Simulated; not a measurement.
# States layer by layer in KCaF₃ (001), KF faces, 5 units

The density of states of KCaF₃ (001), KF faces, 5 units, projected onto the atoms of each layer (PBE, 6 × 6 k-points in the plane). Symbols along the top name the layers, the dashed line is the valence edge. The brightest or darkest 1 % of values share one colour.

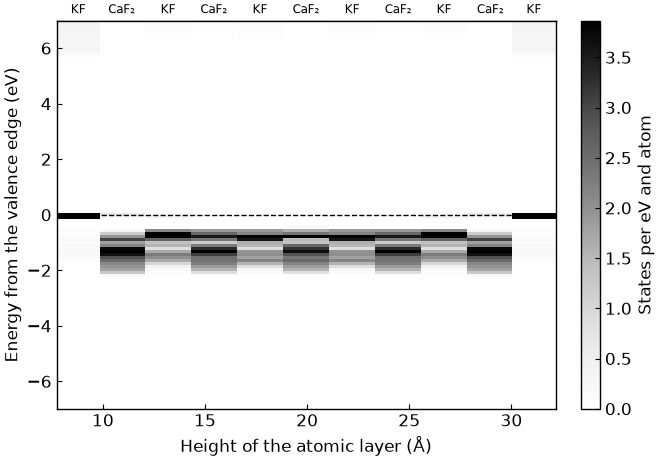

On this mesh of k-points the gap is 5.59 eV, and no layer has states in it. In the top 1 eV of the valence band the KF layers at 8.8 and 31.1 Å have the most states per atom (2.57 per eV), in the lowest 1 eV of the conduction band the KF layers at 8.8 and 31.1 Å (0.24).

Values given without a source come from calculations.

Cost of the run (relaxation of atoms and DOS, PBE, K6Ca5F16, 27 atoms, k-mesh 6×6×1, cutoff 420 eV): 4.6 min of wall time on 4 threads of Arm Neoverse V1, shared host.
